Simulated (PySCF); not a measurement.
## HfF: single-point calculation

- system: HfF, multiplicity 2, SMILES [F][Hf]
- method: UKS B3LYP-D4/def2-TZVPP (PySCF 2.14.0)

The geometry comes from this level: B3LYP-D4/def2-TZVPP.

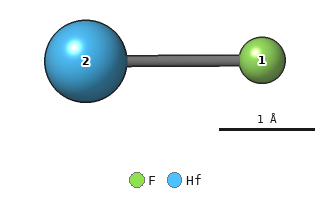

*The structure (ball-and-stick view, seen on its broad side; atoms are numbered from 1 in the order of the input). Sticks mark near contacts.*

## Input file
```python
import json, numpy as np
from pyscf import gto, scf, dft, mp, cc, lib
mol = gto.M(atom="""
F     -0.000001     0.000022     0.179065
Hf    -0.000001    -0.000020     2.048134
""", basis='def2-TZVPP', ecp={'Hf': 'def2-TZVPP'}, charge=0, spin=1, verbose=3, max_memory=4000)
def mean_field(mol):
    mf = dft.UKS(mol, xc='b3lyp')
    mf.grids.level = 4
    mf.disp = "d4"
    mf.conv_tol = 1e-9; mf.chkfile = None; mf.max_cycle = 100
    return mf
last = {}
def solved(mol):
    mf = mean_field(mol); mf.kernel(last.get('dm'))
    if not mf.converged: mf = mf.newton().run(mf.mo_coeff, mf.mo_occ).undo_soscf()
    for _ in range(2 if mol.verbose or not last else 0):   # follow an internal instability downhill
        mo, _, stable, _ = mf.stability(return_status=True)
        if stable: break
        mf.kernel(mf.make_rdm1(mo, mf.mo_occ))
        if not mf.converged: mf = mf.newton().run(mf.mo_coeff, mf.mo_occ).undo_soscf()
    assert mf.converged
    last['dm'] = mf.make_rdm1()
    return mf
out = {}
def energy(mol, gradient=False):
    mf = out['mf'] = solved(mol)
    e = mf.e_tot
    out.update(e=e, ref=mf.e_tot)
    if not gradient: return e
    return e, mf.nuc_grad_method().kernel()
print('Total energy: %.8f Eh' % energy(mol))
mf = out.pop('mf')
out['s2'] = mf.spin_square()[0]
out['dipole'] = mf.dip_moment(unit='Debye').tolist()
h = mf.Hessian().kernel()
d = np.random.default_rng(1).normal(size=(mol.natm, 3)); d *= 0.01 / np.linalg.norm(d); x = mol.atom_coords()   # check against two gradients
dg = (energy(mol.set_geom_(x + d, 'bohr', inplace=False).set(verbose=0), True)[1] - energy(mol.set_geom_(x - d, 'bohr', inplace=False).set(verbose=0), True)[1]) / 2
off = np.linalg.norm(np.einsum('ijab,jb->ia', h, d) - dg) / np.linalg.norm(dg); print('Hessian against finite differences: %.4f' % off); assert off < 0.04
energy(mol.set(verbose=0)); out.pop('mf')
from pyscf.hessian import thermo
w = thermo.harmonic_analysis(mol, h, imaginary_freq=False)['freq_wavenumber']
print('Vibrations: ' + ' '.join('%.2f' % v for v in w) + ' cm-1, zero-point energy %.6f eV' % (w[w > 0].sum() / 2 / 8065.544))
out['hessian'] = h.transpose(0, 2, 1, 3).reshape(3 * mol.natm, -1).tolist()
out['x'] = mol.atom_coords(unit='angstrom').tolist()
json.dump(out, open('result.json', 'w'))
```

Run as:
```bash
OMP_NUM_THREADS=2 python input.py
```

## The program's output
```
WARN: HOMO -0.287472630039248 >= LUMO -0.28747263003925
converged SCF energy = -147.901443904121  <S^2> = 0.76807814  2S+1 = 2.0179972
<class 'pyscf.dft.uks.UKS'> wavefunction has an internal instability
converged SCF energy = -147.90144420091  <S^2> = 0.7680772  2S+1 = 2.0179962
<class 'pyscf.dft.uks.UKS'> wavefunction is stable in the internal stability analysis
Total energy: -147.90144420 Eh
Dipole moment(X, Y, Z, Debye): -0.00001, -0.00004,  1.89846
WARN: DFTD4 does not support analytical Hessian, using finite difference.
Hessian against finite differences: 0.0056
Vibrations: 664.04 cm-1, zero-point energy 0.041165 eV
```

## Summary

```json
{"quantity": "outcome", "value": "converged"}
{"quantity": "total energy", "value": "−4024.6033 eV"}
{"quantity": "⟨S²⟩", "value": "0.768"}
{"quantity": "SCF solution under orbital rotations", "value": "stable"}
{"quantity": "hardware", "value": "2 threads of Intel Xeon @ 2.50GHz (Skylake/Cascade Lake), 189 GiB of memory available, shared host"}
{"quantity": "wall time", "value": "4.7 min (CPU time 9.2 min)"}
{"quantity": "peak memory", "value": "1.3 GiB"}
```
